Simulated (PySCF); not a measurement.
# C18H12: NMR shifts, electronic excitations

Aim: compute the NMR shifts, electronic excitations of C18H12 (`c1ccc2c(c1)ccc1c3ccccc3ccc21`).

Computed with PySCF 2.14.0 and routines of our own; the level stands in each step. Atoms count from 0.

## 1. The starting structure

30 atoms, charge 0, multiplicity 1; geometry from: GFN2-xTB.

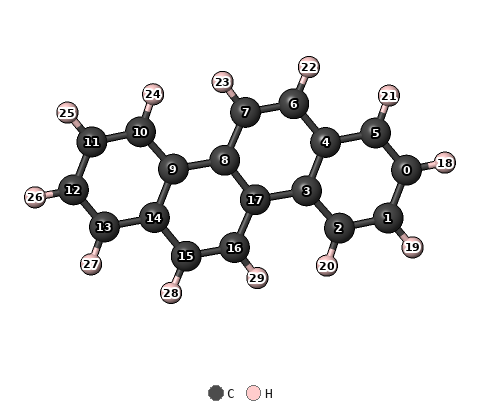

The starting geometry (carbon dark grey, hydrogen pink).

## 2. Relaxing the molecule at PBE0-D3(BJ)/def2-SVP

The job: settings as JSON, then the geometry in Å.

```
{"job": {"xc": "PBE0", "basis": "def2-SVP", "d3": "d3bj", "grid": 1, "kind": "geom"}, "charge": 0, "multiplicity": 1}
C      4.631614    -0.170895    -0.154872
C      4.049357    -1.437800    -0.250293
C      2.685977    -1.584620    -0.222815
C      1.828434    -0.474921    -0.097664
C      2.428367     0.803932    -0.001114
C      3.828099     0.930038    -0.032478
C      1.604798     1.948856     0.126303
C      0.253756     1.840459     0.156729
C     -0.394419     0.581234     0.063195
C     -1.829172     0.476218     0.097264
C     -2.686814     1.585828     0.222635
C     -4.050221     1.438713     0.250983
C     -4.632472     0.171824     0.154940
C     -3.828757    -0.928969     0.033027
C     -2.428988    -0.802778     0.001818
C     -1.605361    -1.947695    -0.124908
C     -0.254380    -1.839180    -0.155663
C      0.393736    -0.579948    -0.063158
H      5.706739    -0.067329    -0.178463
H      4.683530    -2.307572    -0.347258
H      2.281146    -2.581276    -0.299686
H      4.255308     1.920004     0.042569
H      2.080209     2.917030     0.198431
H     -0.335647     2.737412     0.254889
H     -2.281762     2.582495     0.299317
H     -4.684306     2.308491     0.348127
H     -5.707683     0.068437     0.179079
H     -4.256285    -1.918704    -0.042686
H     -2.080628    -2.915960    -0.195728
H      0.335013    -2.736185    -0.252613
```

On the command line:

```
$ OMP_NUM_THREADS=2 python large_run.py task.json out
```

One launch serves the whole session: the jobs run in the order shown.

The program printed:

```text
step   0  E = -691.91260847  max force = 0.008578
step   1  E = -691.91521378  max force = 0.001480
step   2  E = -691.91522821  max force = 0.000139
optimisation converged
```

It took 2 min on 2 threads of Arm Neoverse N1, shared host; peak memory 1.7 GiB.

Relaxation path:

| step | energy from step 0 (eV) | largest force component (eV/Å) |
| --- | --- | --- |
| 0 | 0.0000 | 0.4411 |
| 1 | -0.0709 | 0.0761 |
| 2 | -0.0713 | 0.0071 |

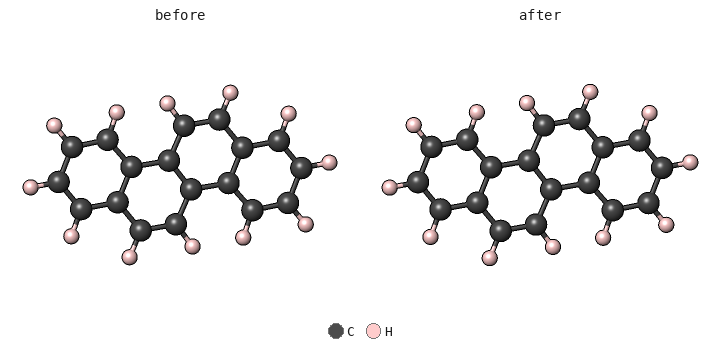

Before and after, at one scale.

Distances of close pairs at the start and the end, largest changes first:

| bond | before (Å) | after (Å) | change (Å) |
| --- | --- | --- | --- |
| C13–H27 | 1.081 | 1.093 | +0.012 |
| C5–H21 | 1.081 | 1.093 | +0.012 |
| C16–H29 | 1.078 | 1.090 | +0.012 |
| C0–H18 | 1.080 | 1.092 | +0.012 |
| C15–H28 | 1.081 | 1.093 | +0.012 |
| C7–H23 | 1.078 | 1.090 | +0.012 |
| C12–H26 | 1.080 | 1.092 | +0.012 |
| C6–H22 | 1.081 | 1.093 | +0.012 |

The next job starts from the end point, and lists it.

| at the end point | value |
| --- | --- |
| point group (found at 0.08 Å tolerance) | C2h |
| rotational constants (GHz, main isotopes) | 1.260, 0.264, 0.218 |
| dipole moment (D) | 0.00 |

## 3. NMR shifts: GIAO PBE0/pcSseg-2

The job: settings as JSON, then the geometry in Å.

```
{"job": {"kind": "nmr", "xc": "PBE0", "basis": "pcSseg-2", "pop": true}, "charge": 0, "multiplicity": 1}
C      4.652916    -0.158099    -0.161236
C      4.066671    -1.434174    -0.257445
C      2.694879    -1.577855    -0.228100
C      1.837462    -0.458869    -0.101643
C      2.438513     0.828539    -0.004036
C      3.847022     0.951928    -0.036232
C      1.602581     1.975274     0.125513
C      0.245017     1.859032     0.156708
C     -0.401772     0.589463     0.061119
C     -1.845359     0.476446     0.094439
C     -2.702715     1.595486     0.220823
C     -4.074520     1.451915     0.250162
C     -4.660883     0.175893     0.154000
C     -3.855038    -0.934176     0.029054
C     -2.446518    -0.810913    -0.003137
C     -1.610701    -1.957729    -0.132612
C     -0.253137    -1.841564    -0.163820
C      0.393902    -0.572115    -0.068315
H      5.739807    -0.051526    -0.185199
H      4.700785    -2.318293    -0.355935
H      2.274602    -2.580700    -0.304751
H      4.285752     1.950247     0.040272
H      2.072492     2.959184     0.200074
H     -0.355949     2.762470     0.257054
H     -2.282373     2.598308     0.297413
H     -4.708563     2.336088     0.348617
H     -5.747782     0.069392     0.177933
H     -4.293836    -1.932469    -0.047396
H     -2.080687    -2.941611    -0.207089
H      0.347714    -2.745088    -0.264077
```

Method: GIAO PBE0/pcSseg-2 NMR shielding, non-relativistic, gas phase.

The program printed:

```text
nearly dependent basis: matrix products in double precision
start: PBE on a coarse grid of 25588 points
cycle   1  E = -692.3543152831  dE =  2.721e+00  |g| = 7.689e-01  |ddm| = 4.913e+00
cycle   2  E = -692.2176663944  dE =  1.366e-01  |g| = 1.039e+00  |ddm| = 2.897e+00
cycle   3  E = -692.5161424506  dE = -2.985e-01  |g| = 1.494e-01  |ddm| = 1.716e+00
cycle   4  E = -692.5174972167  dE = -1.355e-03  |g| = 1.231e-01  |ddm| = 2.792e-01
cycle   5  E = -692.5217956785  dE = -4.298e-03  |g| = 3.385e-02  |ddm| = 1.514e-01
cycle   6  E = -692.5220671343  dE = -2.715e-04  |g| = 1.433e-02  |ddm| = 4.528e-02
cycle   7  E = -692.5221179522  dE = -5.082e-05  |g| = 2.712e-03  |ddm| = 1.734e-02
final grid: 238875 points
cycle   8  E = -692.5878359313  dE = -1.061e-02  |g| = 4.230e-02  |ddm| = 1.337e+00
cycle   9  E = -692.5879653012  dE = -1.294e-04  |g| = 3.283e-02  |ddm| = 1.502e-01
cycle  10  E = -692.5882506136  dE = -2.853e-04  |g| = 7.553e-03  |ddm| = 6.713e-02
cycle  11  E = -692.5882628933  dE = -1.228e-05  |g| = 3.479e-03  |ddm| = 1.115e-02
cycle  12  E = -692.5882658575  dE = -2.964e-06  |g| = 9.914e-04  |ddm| = 4.294e-03
cycle  13  E = -692.5882660773  dE = -2.198e-07  |g| = 4.529e-04  |ddm| = 1.369e-03
cycle  14  E = -692.5882661339  dE = -5.659e-08  |g| = 1.036e-04  |ddm| = 6.115e-04
cycle  15  E = -692.5882661364  dE = -2.435e-09  |g| = 5.676e-05  |ddm| = 1.722e-04
converged SCF energy = -692.5882661364

GIAO shielding tensors (ppm)
atom      isotropic    diamagn.    paramagn.     s11        s22        s33       span
  0 C       48.689     251.877    -203.189    -63.972     36.600    173.437    237.409
  1 C       48.542     252.740    -204.198    -64.127     37.343    172.410    236.538
  2 C       51.885     258.662    -206.777    -56.932     37.622    174.964    231.896
  3 C       44.088     245.989    -201.901    -38.462    -11.373    182.100    220.562
  4 C       42.453     253.980    -211.526    -37.046    -24.566    188.972    226.018
  5 C       45.619     260.256    -214.637    -58.397     38.704    156.550    214.947
  6 C       47.124     260.350    -213.226    -56.219     44.568    153.024    209.243
  7 C       53.969     259.133    -205.163    -54.743     44.248    172.402    227.144
  8 C       46.760     251.643    -204.883    -33.307     -7.119    180.708    214.015
  9 C       44.084     245.968    -201.884    -38.460    -11.386    182.097    220.557
 10 C       51.887     258.740    -206.853    -56.920     37.622    174.960    231.880
 11 C       48.542     252.745    -204.203    -64.124     37.342    172.410    236.534
 12 C       48.688     251.891    -203.203    -63.974     36.604    173.436    237.410
 13 C       45.617     260.360    -214.742    -58.398     38.701    156.549    214.947
 14 C       42.452     253.802    -211.350    -37.056    -24.564    188.977    226.033
 15 C       47.128     260.372    -213.244    -56.216     44.578    153.022    209.238
 16 C       53.979     259.171    -205.192    -54.712     44.239    172.410    227.122
 17 C       46.769     251.435    -204.666    -33.298     -7.099    180.704    214.002
 18 H       23.316      25.224      -1.908     18.923     23.974     27.049      8.126
 19 H       23.232      27.652      -4.420     18.503     23.827     27.365      8.862
 20 H       21.954      36.215     -14.261     14.514     22.116     29.232     14.718
 21 H       22.954      31.038      -8.084     17.707     22.962     28.193     10.486
 22 H       22.921      35.163     -12.242     17.095     23.253     28.414     11.319
 23 H       21.996      37.147     -15.151     14.072     22.512     29.404     15.333
 24 H       21.954      36.209     -14.255     14.513     22.116     29.232     14.720
 25 H       23.232      27.598      -4.366     18.503     23.827     27.365      8.862
 26 H       23.316      25.199      -1.884     18.924     23.974     27.049      8.125
 27 H       22.954      31.063      -8.109     17.707     22.962     28.194     10.487
 28 H       22.920      35.229     -12.309     17.095     23.253     28.414     11.319
 29 H       21.998      37.174     -15.176     14.074     22.516     29.403     15.330
```

Run time: 3.6 min. Hardware: 2 threads of Arm Neoverse N1, shared host; peak memory 2.2 GiB.

The references, computed at this level on geometries of the same kind, shield at (ppm): ¹H TMS 31.25, ¹³C TMS 184.1. Their shielding less the atom's gives the shift. The references are single molecules in the gas phase. Atoms listed in one row are averaged.

| atoms | environment | σ (ppm) | δ (ppm) |
| --- | --- | --- | --- |
| C4, C14 | ring-fusion aromatic carbon | 42.5 | 141.7 |
| C3, C9 | ring-fusion aromatic carbon | 44.1 | 140.0 |
| C5, C13 | aromatic CH | 45.6 | 138.5 |
| C8, C17 | ring-fusion aromatic carbon | 46.8 | 137.4 |
| C6, C15 | aromatic CH | 47.1 | 137.0 |
| C1, C11 | aromatic CH | 48.5 | 135.6 |
| C0, C12 | aromatic CH | 48.7 | 135.4 |
| C2, C10 | aromatic CH | 51.9 | 132.2 |
| C7, C16 | aromatic CH | 54.0 | 130.2 |
| H20, H24 | hydrogen on an aromatic CH | 21.95 | 9.29 |
| H23, H29 | hydrogen on an aromatic CH | 22.00 | 9.25 |
| H22, H28 | hydrogen on an aromatic CH | 22.92 | 8.32 |
| H21, H27 | hydrogen on an aromatic CH | 22.95 | 8.29 |
| H19, H25 | hydrogen on an aromatic CH | 23.23 | 8.01 |
| H18, H26 | hydrogen on an aromatic CH | 23.32 | 7.93 |

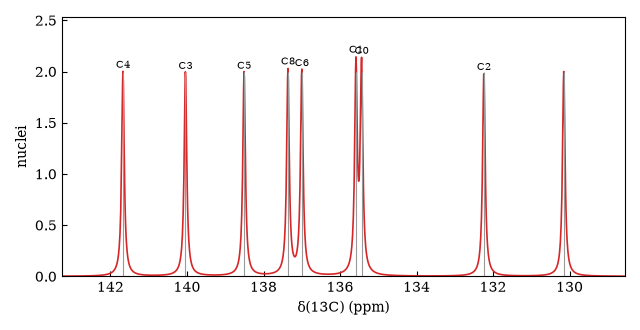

¹³C lines at the computed shifts, without couplings. Lines are broadened to a width of 0.08 ppm (Lorentzian).

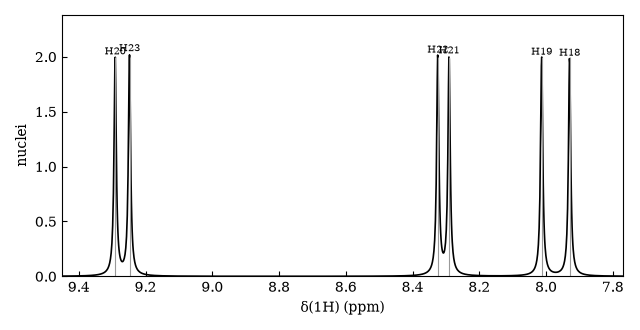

¹H lines at the computed shifts, without couplings. Lines are broadened to a width of 0.01 ppm (Lorentzian).

Charges from the same density, by scheme (e):

| atoms | Mulliken | IAO | Hirshfeld | ESP fit |
| --- | --- | --- | --- | --- |
| C0, C12 | 0.03 | -0.15 | -0.05 | -0.09 |
| C1, C11 | -0.10 | -0.15 | -0.05 | -0.14 |
| C2, C10 | -0.10 | -0.15 | -0.05 | -0.22 |
| C3, C9 | 0.10 | 0.00 | 0.00 | 0.08 |
| C4, C14 | 0.37 | 0.00 | 0.00 | 0.32 |
| C5, C13 | -0.25 | -0.15 | -0.05 | -0.32 |
| C6, C15 | -0.31 | -0.15 | -0.05 | -0.36 |
| C7, C16 | -0.17 | -0.15 | -0.05 | -0.14 |
| C8, C17 | 0.38 | 0.00 | 0.00 | 0.00 |

Mulliken charges:

C0 0.03; C1 -0.10; C2 -0.10; C3 0.10; C4 0.37; C5 -0.25; C6 -0.31; C7 -0.17; C8 0.38; C9 0.10; C10 -0.10; C11 -0.10; C12 0.03; C13 -0.25; C14 0.37; C15 -0.31; C16 -0.17; C17 0.38; H18 0.03; H19 0.02; H20 -0.01; H21 0.01; H22 0.01; H23 -0.02; H24 -0.01; H25 0.03; H26 0.03; H27 0.01; H28 0.01; H29 -0.02

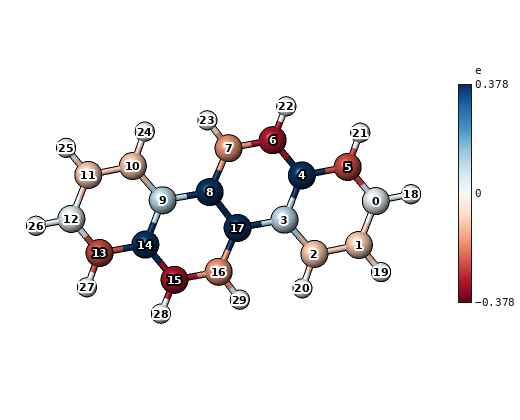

Mulliken charges, as colours on the atoms.

Mayer bond orders: C0–C1 1.31, C1–C2 1.53, C2–C3 1.27, C3–C4 1.35, C4–C5 1.25, C4–C6 1.15, C6–C7 1.63, C7–C8 1.04, C8–C9 1.19, C9–C10 1.27, C10–C11 1.53, C11–C12 1.31, C12–C13 1.52, C13–C14 1.25, C14–C15 1.15, C15–C16 1.62, C16–C17 1.04, C5–C0 1.52.

Ring of atoms C0, C1, C2, C3, C4, C5: NICS(0) -8.6, NICS(1) -10.5, NICS(1)zz -29.1 ppm (means of both faces).

Ring of atoms C3, C4, C6, C7, C8, C17: NICS(0) -6.4, NICS(1) -8.8, NICS(1)zz -22.8 ppm (means of both faces).

## 4. NMR shifts: GIAO KT3/pcSseg-2

Settings changed since step 3:

```diff
@@ -1,2 +1,2 @@
-{"job": {"kind": "nmr", "xc": "PBE0", "basis": "pcSseg-2", "pop": true}, "charge": 0, "multiplicity": 1}
+{"job": {"kind": "nmr", "xc": "KT3", "basis": "pcSseg-2", "pop": false}, "charge": 0, "multiplicity": 1}
 C      4.652916    -0.158099    -0.161236
```

Method: GIAO KT3/pcSseg-2 NMR shielding, non-relativistic, gas phase.

The program printed:

```text
nearly dependent basis: matrix products in double precision
start: PBE on a coarse grid of 25588 points
cycle   1  E = -692.3543152831  dE =  2.721e+00  |g| = 7.689e-01  |ddm| = 4.913e+00
cycle   2  E = -692.2176663944  dE =  1.366e-01  |g| = 1.039e+00  |ddm| = 2.897e+00
cycle   3  E = -692.5161424506  dE = -2.985e-01  |g| = 1.494e-01  |ddm| = 1.716e+00
cycle   4  E = -692.5174972167  dE = -1.355e-03  |g| = 1.231e-01  |ddm| = 2.792e-01
cycle   5  E = -692.5217956785  dE = -4.298e-03  |g| = 3.385e-02  |ddm| = 1.514e-01
cycle   6  E = -692.5220671343  dE = -2.715e-04  |g| = 1.433e-02  |ddm| = 4.528e-02
cycle   7  E = -692.5221179522  dE = -5.082e-05  |g| = 2.712e-03  |ddm| = 1.734e-02
final grid: 238875 points
cycle   8  E = -705.0074118460  dE = -7.113e-02  |g| = 4.250e-02  |ddm| = 1.068e+01
cycle   9  E = -705.0075509201  dE = -1.391e-04  |g| = 1.484e-02  |ddm| = 3.960e-01
cycle  10  E = -705.0074745006  dE =  7.642e-05  |g| = 2.166e-02  |ddm| = 4.522e-02
cycle  11  E = -705.0076079407  dE = -1.334e-04  |g| = 4.436e-03  |ddm| = 2.463e-02
cycle  12  E = -705.0076118004  dE = -3.860e-06  |g| = 2.614e-03  |ddm| = 6.564e-03
cycle  13  E = -705.0076137346  dE = -1.934e-06  |g| = 5.195e-04  |ddm| = 2.983e-03
cycle  14  E = -705.0076138031  dE = -6.842e-08  |g| = 1.590e-04  |ddm| = 7.069e-04
cycle  15  E = -705.0076138081  dE = -5.025e-09  |g| = 7.786e-05  |ddm| = 2.237e-04
converged SCF energy = -705.0076138081

GIAO shielding tensors (ppm)
atom      isotropic    diamagn.    paramagn.     s11        s22        s33       span
  0 C       57.558     252.331    -194.773    -44.254     49.280    167.647    211.901
  1 C       57.451     256.633    -199.183    -44.397     50.104    166.646    211.043
  2 C       61.068     266.227    -205.159    -37.802     49.708    171.297    209.099
  3 C       53.132     269.634    -216.501    -20.607      2.999    177.005    197.612
  4 C       51.589     269.231    -217.643    -19.484     -9.813    184.064    203.548
  5 C       54.646     261.793    -207.147    -39.039     50.992    151.985    191.024
  6 C       56.036     262.133    -206.098    -36.066     55.626    148.547    184.612
  7 C       62.990     266.619    -203.629    -34.760     54.803    168.927    203.687
  8 C       55.621     275.652    -220.030    -14.943      5.683    176.123    191.066
  9 C       53.128     269.555    -216.427    -20.604      2.985    177.003    197.607
 10 C       61.070     266.230    -205.160    -37.791     49.707    171.294    209.085
 11 C       57.451     256.571    -199.120    -44.395     50.102    166.645    211.040
 12 C       57.557     252.296    -194.738    -44.257     49.283    167.645    211.902
 13 C       54.644     261.855    -207.210    -39.040     50.988    151.985    191.025
 14 C       51.588     269.148    -217.560    -19.493     -9.811    184.068    203.562
 15 C       56.039     262.146    -206.107    -36.064     55.636    148.545    184.609
 16 C       62.999     266.667    -203.669    -34.732     54.794    168.934    203.666
 17 C       55.629     275.587    -219.958    -14.933      5.700    176.119    191.052
 18 H       23.743      20.043       3.700     19.495     24.680     27.055      7.559
 19 H       23.654      24.328      -0.674     19.070     24.529     27.364      8.294
 20 H       22.393      37.216     -14.822     15.155     22.802     29.222     14.067
 21 H       23.410      27.592      -4.182     18.412     23.642     28.175      9.763
 22 H       23.386      32.081      -8.695     17.824     23.954     28.380     10.556
 23 H       22.444      37.206     -14.761     14.727     23.221     29.386     14.658
 24 H       22.393      37.145     -14.752     15.154     22.802     29.223     14.069
 25 H       23.654      24.260      -0.606     19.070     24.529     27.364      8.294
 26 H       23.743      20.022       3.721     19.495     24.679     27.055      7.559
 27 H       23.410      27.621      -4.211     18.412     23.642     28.175      9.764
 28 H       23.386      32.166      -8.780     17.824     23.954     28.380     10.555
 29 H       22.446      37.295     -14.849     14.729     23.224     29.385     14.655
```

It took 1.9 min on 2 threads of Arm Neoverse N1, shared host; peak memory 1.7 GiB.

## 5. NMR shifts: GIAO PBE0/pcSseg-1 in chloroform

Settings changed since step 4:

```diff
@@ -1,2 +1,2 @@
-{"job": {"kind": "nmr", "xc": "KT3", "basis": "pcSseg-2", "pop": false}, "charge": 0, "multiplicity": 1}
+{"job": {"kind": "nmr", "xc": "PBE0", "basis": "pcSseg-1", "pop": false, "solvent": "chloroform"}, "charge": 0, "multiplicity": 1}
 C      4.652916    -0.158099    -0.161236
```

Method: GIAO PBE0/pcSseg-1 NMR shielding, non-relativistic, IEF-PCM chloroform.

The program printed:

```text
start: PBE on a coarse grid of 25588 points
cycle   1  E = -691.9395332239  dE =  2.751e+00  |g| = 6.815e-01  |ddm| = 6.725e+00
cycle   2  E = -691.8841471130  dE =  5.539e-02  |g| = 8.283e-01  |ddm| = 2.233e+00
cycle   3  E = -692.0689988898  dE = -1.849e-01  |g| = 1.581e-01  |ddm| = 1.312e+00
cycle   4  E = -692.0747099326  dE = -5.711e-03  |g| = 7.145e-02  |ddm| = 2.608e-01
cycle   5  E = -692.0762757847  dE = -1.566e-03  |g| = 1.339e-02  |ddm| = 1.156e-01
cycle   6  E = -692.0763032056  dE = -2.742e-05  |g| = 8.565e-03  |ddm| = 2.098e-02
final grid: 238875 points
cycle   7  E = -692.2754712869  dE = -9.656e-03  |g| = 4.565e-02  |ddm| = 7.755e-01
cycle   8  E = -692.2755816188  dE = -1.103e-04  |g| = 4.030e-02  |ddm| = 9.227e-02
cycle   9  E = -692.2760015818  dE = -4.200e-04  |g| = 1.035e-02  |ddm| = 6.109e-02
cycle  10  E = -692.2760271134  dE = -2.553e-05  |g| = 3.058e-03  |ddm| = 1.365e-02
cycle  11  E = -692.2760292088  dE = -2.095e-06  |g| = 8.099e-04  |ddm| = 4.249e-03
cycle  12  E = -692.2760301100  dE = -9.012e-07  |g| = 3.659e-04  |ddm| = 1.416e-03
cycle  13  E = -692.2760296284  dE =  4.816e-07  |g| = 8.160e-05  |ddm| = 6.156e-04
converged SCF energy = -692.2760296284

GIAO shielding tensors (ppm)
atom      isotropic    diamagn.    paramagn.     s11        s22        s33       span
  0 C       51.905     255.790    -203.885    -57.627     37.257    176.086    233.713
  1 C       51.884     251.901    -200.017    -57.526     38.117    175.060    232.586
  2 C       56.051     248.822    -192.771    -49.492     40.159    177.484    226.976
  3 C       51.189     247.800    -196.611    -28.961     -2.114    184.642    213.603
  4 C       49.136     256.939    -207.803    -28.198    -15.564    191.170    219.368
  5 C       50.062     243.858    -193.796    -51.173     40.632    160.727    211.900
  6 C       51.211     252.238    -201.026    -49.517     45.767    157.384    206.901
  7 C       58.095     254.184    -196.089    -47.588     46.655    175.219    222.807
  8 C       53.383     252.037    -198.654    -24.532      1.497    183.186    207.718
  9 C       51.185     247.772    -196.588    -28.958     -2.127    184.639    213.597
 10 C       56.053     248.769    -192.716    -49.480     40.160    177.481    226.960
 11 C       51.884     251.897    -200.012    -57.523     38.116    175.060    232.583
 12 C       51.905     255.794    -203.888    -57.630     37.261    176.085    233.715
 13 C       50.060     243.833    -193.773    -51.174     40.628    160.726    211.900
 14 C       49.135     256.943    -207.808    -28.209    -15.562    191.174    219.383
 15 C       51.215     252.258    -201.044    -49.514     45.777    157.381    206.895
 16 C       58.104     254.199    -196.095    -47.559     46.645    175.227    222.786
 17 C       53.391     252.030    -198.639    -24.525      1.516    183.181    207.706
 18 H       23.224      26.603      -3.379     18.714     24.628     26.330      7.616
 19 H       23.138      28.073      -4.935     18.241     24.436     26.738      8.497
 20 H       22.005      34.339     -12.334     14.275     22.945     28.795     14.520
 21 H       22.934      30.190      -7.257     17.465     23.794     27.542     10.076
 22 H       22.868      33.030     -10.162     16.801     24.175     27.628     10.827
 23 H       22.043      35.120     -13.077     13.871     23.402     28.856     14.985
 24 H       22.005      34.328     -12.323     14.274     22.945     28.795     14.521
 25 H       23.138      28.045      -4.907     18.241     24.436     26.738      8.497
 26 H       23.224      26.595      -3.371     18.714     24.628     26.330      7.615
 27 H       22.934      30.191      -7.257     17.465     23.794     27.542     10.076
 28 H       22.868      33.050     -10.182     16.801     24.175     27.628     10.827
 29 H       22.044      35.130     -13.085     13.873     23.405     28.855     14.981
```

Run time: 45 s. Hardware: 2 threads of Arm Neoverse N1, shared host; peak memory 1.3 GiB.

(Continued in part 2 of 2.)
